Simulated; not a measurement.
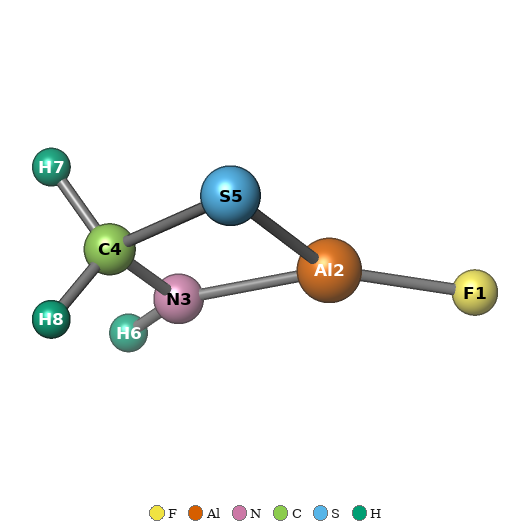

Atoms fade into the background with distance from the viewer. The computed structure is the end point of a PBE-D4/def2-SVP optimisation. No frequency run is at hand to confirm it as a minimum.

How is the 4-membered ring Al2–N3–C4–S5 puckered?

It is planar. The Cremer–Pople amplitude Q is 0.00 Å.

Give the torsion angles round the ring, beginning with the bond from its second to its third atom.

0°, 0°, 0°, 0°.

Time and hardware: the calculation behind this (8 atoms in its input) took 18 s of wall time on 2 threads of Arm Neoverse V2. The host was shared with other jobs. The program was a development build.
